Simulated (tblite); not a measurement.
# Geometry relaxation, with input and output: C4H8F2O2Si (part 1 of 2)

- system: C4H8F2O2Si
- method: GFN2-xTB geometry optimisation, gas phase (tblite 0.8.0)

It belongs to a series of runs on one base structure; here: constitutional isomer.

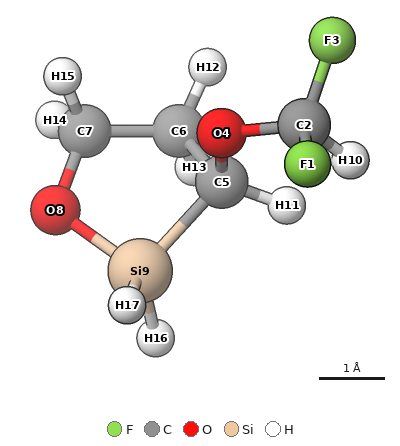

The input geometry (ball-and-stick view, seen at a tilt; atoms are numbered from 1 in the order of the input). Bond lengths as drawn: C–C 1.47 to 1.54 Å, C–F 1.38 to 1.40 Å, C–H 1.09 to 1.12 Å, C–O 1.37 to 1.39 Å, C–Si 1.87 Å, H–Si 1.46 to 1.47 Å and O–Si 1.71 Å.

### Input
```
{"job": {"kind": "relax", "xc": "GFN2-xTB", "basis": "xTB"}, "charge": 0, "multiplicity": 1}
F      3.024700    -1.438900     0.826100
C      2.435200    -0.326500     0.221300
F      3.288200     0.758900     0.284300
O      1.190400    -0.088300     0.788700
C      0.184000    -0.238300    -0.131700
C     -0.670500     1.037400    -0.169600
C     -1.537600     1.071600     1.020300
O     -2.043500    -0.171900     1.317700
Si    -1.169100    -1.373400     0.476500
H      2.305600    -0.579000    -0.850000
H      0.533400    -0.506800    -1.153400
H     -0.056700     1.923700    -0.310400
H     -1.316300     0.950600    -1.072600
H     -2.413000     1.722000     0.771000
H     -1.051800     1.570100     1.881100
H     -2.037000    -1.861100    -0.599000
H     -0.673100    -2.438200     1.339300
```

The first line tells a small driver script what to run in tblite; the rest is the geometry in Å.

Machine: 1 CPU thread, shared host.

Command:
```bash
OMP_NUM_THREADS=1 python <driver script> task.json out
```

### What the program printed
```
step      E/eV     max force
  0    -870.80942    3.488
  1    -871.22731    1.213
  2    -871.30175    0.538
  3    -871.35048    0.548
  4    -871.38515    0.463
  5    -871.40485    0.319
  6    -871.41740    0.255
  7    -871.43081    0.292
  8    -871.44549    0.359
  9    -871.45965    0.299
 10    -871.46890    0.166
 11    -871.47380    0.156
 12    -871.47762    0.154
 13    -871.48183    0.210
 14    -871.48589    0.204
 15    -871.48950    0.144
 16    -871.49265    0.113
 17    -871.49531    0.109
 18    -871.49736    0.110
 19    -871.49910    0.110
 20    -871.50089    0.095
 21    -871.50296    0.112
 22    -871.50530    0.131
 23    -871.50760    0.130
 24    -871.50958    0.121
 25    -871.51141    0.110
 26    -871.51336    0.100
 27    -871.51536    0.112
 28    -871.51707    0.106
 29    -871.51826    0.081
 30    -871.51905    0.077
 31    -871.51968    0.057
 32    -871.52024    0.059
 33    -871.52072    0.056
 34    -871.52114    0.049
 35    -871.52153    0.043
 36    -871.52189    0.056
 37    -871.52219    0.043
 38    -871.52242    0.043
 39    -871.52268    0.053
 40    -871.52306    0.062
 41    -871.52366    0.095
 42    -871.52445    0.096
 43    -871.52522    0.074
 44    -871.52583    0.058
 45    -871.52632    0.057
 46    -871.52688    0.071
 47    -871.52760    0.074
 48    -871.52853    0.078
 49    -871.52990    0.103
 50    -871.53216    0.177
 51    -871.53558    0.239
 52    -871.54002    0.204
 53    -871.54021    0.402
 54    -871.54599    0.132
 55    -871.54837    0.103
 56    -871.55208    0.118
 57    -871.55499    0.135
 58    -871.55899    0.154
 59    -871.56207    0.157
 60    -871.56449    0.246
 61    -871.56718    0.131
 62    -871.57151    0.115
 63    -871.57435    0.112
 64    -871.57611    0.086
 65    -871.57809    0.092
 66    -871.57975    0.083
 67    -871.58145    0.098
 68    -871.58285    0.102
 69    -871.58416    0.091
 70    -871.58534    0.079
 71    -871.58637    0.072
 72    -871.58731    0.072
 73    -871.58826    0.080
 74    -871.58923    0.081
 75    -871.59025    0.058
 76    -871.59103    0.054
 77    -871.59160    0.047
 78    -871.59204    0.044
 79    -871.59240    0.040
 80    -871.59271    0.041
 81    -871.59295    0.039
 82    -871.59312    0.028
 83    -871.59324    0.026
 84    -871.59337    0.030
 85    -871.59351    0.031
 86    -871.59369    0.033
 87    -871.59394    0.044
 88    -871.59431    0.050
 89    -871.59483    0.050
 90    -871.59537    0.048
 91    -871.59581    0.048
 92    -871.59624    0.052
 93    -871.59683    0.063
 94    -871.59767    0.077
 95    -871.59859    0.074
 96    -871.59935    0.068
 97    -871.59994    0.061
 98    -871.60050    0.063
 99    -871.60109    0.063
100    -871.60152    0.047
101    -871.60173    0.029
102    -871.60183    0.041
103    -871.60191    0.021
104    -871.60199    0.015
105    -871.60203    0.013
106    -871.60205    0.010
107    -871.60206    0.009
```

### Trajectory as extended XYZ (Å, eV, eV/Å), 13 of the 108 frames kept, from step=0 to step=107
```
17
Properties=species:S:1:pos:R:3:forces:R:3 step=0 energy=-870.80942
F     3.0247   -1.4389    0.8261   -0.2550   1.5650  -0.4450
C     2.4352   -0.3265    0.2213   -0.4990  -0.1750   0.7440
F     3.2882    0.7589    0.2843   -0.7320  -1.2850   0.4370
O     1.1904   -0.0883    0.7887    3.4770  -0.2630  -0.0860
C     0.1840   -0.2383   -0.1317   -1.9850   0.3980  -1.4680
C    -0.6705    1.0374   -0.1696    0.8040   0.0070  -2.3090
C    -1.5376    1.0716    1.0203   -1.3230   2.0750   0.7620
O    -2.0435   -0.1719    1.3177    1.0860  -2.0960  -0.6450
Si   -1.1691   -1.3734    0.4765   -1.7420  -0.3750   1.4800
H     2.3056   -0.5790   -0.8500    0.4930   0.0180   0.1500
H     0.5334   -0.5068   -1.1534   -0.0330   0.3560   0.5340
H    -0.0567    1.9237   -0.3104    0.0640   0.1920   0.2160
H    -1.3163    0.9506   -1.0726    0.2960   0.0540   0.3710
H    -2.4130    1.7220    0.7710    0.2480  -0.1740   0.2790
H    -1.0518    1.5701    1.8811    0.0340  -0.5710  -0.0490
H    -2.0370   -1.8611   -0.5990    0.1100   0.0560  -0.0150
H    -0.6731   -2.4382    1.3393   -0.0440   0.2190   0.0470
17
Properties=species:S:1:pos:R:3:forces:R:3 step=9 energy=-871.45965
F     3.0693   -1.3724    0.8509   -0.0870   0.0910  -0.0580
C     2.4457   -0.3545    0.1984    0.0260  -0.0510  -0.0350
F     3.2684    0.7152    0.3792   -0.1280  -0.0930  -0.0440
O     1.2358   -0.1300    0.7112    0.0130   0.0150  -0.1400
C     0.1051   -0.2239   -0.1854    0.0700  -0.0900  -0.0200
C    -0.6834    1.0796   -0.2373    0.0360  -0.0120   0.0150
C    -1.5804    1.1122    1.0076    0.0650  -0.1300  -0.0400
O    -2.0146   -0.2017    1.3173    0.0990  -0.0920  -0.2050
Si   -1.2246   -1.3991    0.5405   -0.1790  -0.1780   0.0620
H     2.4501   -0.6097   -0.8894    0.0630   0.1110   0.2700
H     0.4817   -0.4868   -1.1724   -0.0110   0.0040  -0.1480
H    -0.0377    1.9533   -0.3011    0.0070   0.0600   0.1150
H    -1.3000    1.0351   -1.1377   -0.0540   0.0500   0.0620
H    -2.4716    1.7240    0.8483    0.0320   0.0320   0.0200
H    -1.0279    1.4849    1.8719    0.0380   0.0680   0.0120
H    -2.0375   -1.8902   -0.5890    0.0910  -0.0160   0.1810
H    -0.6854   -2.4239    1.4267   -0.0820   0.2320  -0.0470
17
Properties=species:S:1:pos:R:3:forces:R:3 step=18 energy=-871.49736
F     3.0479   -1.3614    0.8755    0.0040  -0.0110  -0.0290
C     2.4423   -0.3552    0.1950   -0.0160   0.0060   0.0010
F     3.2360    0.7273    0.4140   -0.0370   0.0060  -0.0050
O     1.2133   -0.1520    0.6610   -0.0350  -0.0030  -0.0160
C     0.0911   -0.2344   -0.2463   -0.0080  -0.0800   0.0610
C    -0.6765    1.0852   -0.2433    0.0040  -0.0080   0.0180
C    -1.5624    1.0972    1.0052   -0.0100  -0.0240  -0.0010
O    -2.0227   -0.2102    1.2728    0.0060  -0.0150  -0.0310
Si   -1.2265   -1.4151    0.5261   -0.0440  -0.0430  -0.0080
H     2.5095   -0.5975   -0.8852   -0.0350   0.0140   0.0430
H     0.4562   -0.4827   -1.2466    0.0030   0.0460   0.0390
H    -0.0193    1.9529   -0.2413    0.0440   0.0040  -0.0860
H    -1.3129    1.0969   -1.1285    0.0340   0.0630  -0.0430
H    -2.4413    1.7306    0.8648    0.0020   0.0550   0.0170
H    -0.9981    1.4553    1.8705    0.0010  -0.0620   0.0230
H    -2.0506   -1.9730   -0.5537    0.0600  -0.0180   0.0900
H    -0.6930   -2.3520    1.4995    0.0260   0.0700  -0.0720
17
Properties=species:S:1:pos:R:3:forces:R:3 step=27 energy=-871.51536
F     3.0363   -1.3562    0.8662    0.0070  -0.0090   0.0210
C     2.4097   -0.3530    0.2041    0.0320   0.0250  -0.0220
F     3.1769    0.7450    0.4383    0.0150   0.0400   0.0350
O     1.1750   -0.1844    0.6657   -0.0040  -0.0500  -0.0660
C     0.0711   -0.2391   -0.2673   -0.0200  -0.1000   0.0460
C    -0.6622    1.0965   -0.2523   -0.0020  -0.0050   0.0300
C    -1.5468    1.0951    0.9973   -0.0430  -0.0040   0.0200
O    -2.0719   -0.2011    1.2017    0.0130  -0.0250  -0.0690
Si   -1.2370   -1.4193    0.5211    0.0160  -0.0490  -0.0350
H     2.4874   -0.5741   -0.8778   -0.0420  -0.0090  -0.0270
H     0.4515   -0.4685   -1.2659   -0.0070  -0.0350   0.0560
H     0.0363    1.9316   -0.2484   -0.0190   0.0720   0.0530
H    -1.2897    1.1599   -1.1416   -0.0110  -0.0280  -0.0140
H    -2.3960    1.7724    0.8974   -0.0240   0.0840  -0.0190
H    -0.9717    1.3752    1.8834    0.0610  -0.0060  -0.0220
H    -2.0493   -2.0830   -0.4999    0.0280   0.0530   0.0530
H    -0.6266   -2.2849    1.5175   -0.0010   0.0440  -0.0410
17
Properties=species:S:1:pos:R:3:forces:R:3 step=36 energy=-871.52189
F     3.0476   -1.3484    0.8570    0.0280  -0.0210  -0.0020
C     2.4051   -0.3509    0.2027    0.0110   0.0170   0.0110
F     3.1500    0.7586    0.4545    0.0200   0.0410  -0.0060
O     1.1673   -0.2164    0.6669   -0.0090  -0.0090  -0.0140
C     0.0663   -0.2457   -0.2663   -0.0330  -0.0450  -0.0070
C    -0.6561    1.0979   -0.2526    0.0110  -0.0090  -0.0020
C    -1.5474    1.0926    0.9900    0.0010   0.0070   0.0170
O    -2.1082   -0.1938    1.1548   -0.0150  -0.0010  -0.0160
Si   -1.2448   -1.4182    0.5207    0.0000  -0.0100  -0.0100
H     2.4820   -0.5595   -0.8820   -0.0020   0.0100  -0.0100
H     0.4421   -0.4891   -1.2622    0.0100   0.0070   0.0140
H     0.0349    1.9395   -0.2260    0.0290   0.0040  -0.0100
H    -1.2750    1.1677   -1.1479   -0.0050  -0.0180  -0.0040
H    -2.3699    1.8066    0.9100   -0.0100   0.0020  -0.0030
H    -0.9508    1.3293    1.8744    0.0010   0.0000   0.0330
H    -2.0548   -2.1092   -0.4755   -0.0100   0.0160   0.0000
H    -0.5953   -2.2492    1.5207   -0.0270   0.0090   0.0090
17
Properties=species:S:1:pos:R:3:forces:R:3 step=45 energy=-871.52632
F     3.0984   -1.3201    0.8264    0.0270  -0.0290   0.0020
C     2.4161   -0.3354    0.1951   -0.0020   0.0010   0.0130
F     3.1253    0.7947    0.4634   -0.0330   0.0470  -0.0020
O     1.1754   -0.2633    0.6695   -0.0150  -0.0080  -0.0040
C     0.0694   -0.2687   -0.2580   -0.0420  -0.0180  -0.0040
C    -0.6398    1.0833   -0.2438    0.0160   0.0090  -0.0170
C    -1.5437    1.0896    0.9900    0.0050  -0.0050  -0.0040
O    -2.1520   -0.1801    1.1047    0.0050  -0.0110   0.0320
Si   -1.2725   -1.4176    0.5182    0.0150   0.0010  -0.0020
H     2.4956   -0.5190   -0.8938   -0.0200   0.0110  -0.0210
H     0.4405   -0.5125   -1.2566   -0.0110  -0.0010   0.0310
H     0.0587    1.9183   -0.2271    0.0280   0.0260   0.0240
H    -1.2593    1.1487   -1.1392    0.0030   0.0110  -0.0130
H    -2.3414    1.8332    0.9182    0.0240  -0.0050  -0.0210
H    -0.9554    1.2805    1.8920    0.0150   0.0100  -0.0190
H    -2.0917   -2.1062   -0.4714    0.0310  -0.0090   0.0120
H    -0.6306   -2.2134    1.5521   -0.0460  -0.0300  -0.0080
17
Properties=species:S:1:pos:R:3:forces:R:3 step=54 energy=-871.54599
F     3.2317   -1.2031    0.7193    0.0460   0.0070   0.0940
C     2.4065   -0.2845    0.1762    0.0000  -0.0090  -0.0410
F     2.9640    0.9199    0.4856   -0.0420   0.0120   0.0380
O     1.1801   -0.4239    0.6798   -0.0180   0.0420  -0.0060
C     0.0674   -0.3342   -0.2305   -0.0170  -0.0890   0.0070
C    -0.5737    1.0535   -0.2279    0.0410  -0.0260  -0.0070
C    -1.5044    1.0968    0.9796   -0.0660  -0.0740   0.0370
O    -2.1902   -0.1372    1.0518   -0.0350  -0.0590   0.0620
Si   -1.3340   -1.4223    0.5353   -0.0350  -0.0200  -0.0350
H     2.4704   -0.3940   -0.9224   -0.0220   0.0380  -0.0900
H     0.4203   -0.5972   -1.2311   -0.0420  -0.0420  -0.0110
H     0.1543    1.8606   -0.1860    0.0980   0.0210  -0.0050
H    -1.1727    1.1530   -1.1347    0.0460  -0.0080  -0.0230
H    -2.2590    1.8830    0.8921    0.0780   0.0090   0.0700
H    -0.9228    1.2229    1.8987   -0.0670   0.1060  -0.0400
H    -2.1098   -2.1345   -0.4707   -0.0260   0.0450  -0.0300
H    -0.8351   -2.2468    1.6244    0.0610   0.0480  -0.0210
```

Time and hardware: the GFN2-xTB geometry optimisation behind this (17 atoms in its input) took 0.71 s (wall time) on one thread of Arm Neoverse V2, with a peak memory of 0.18 GiB. The machine was shared with other jobs.
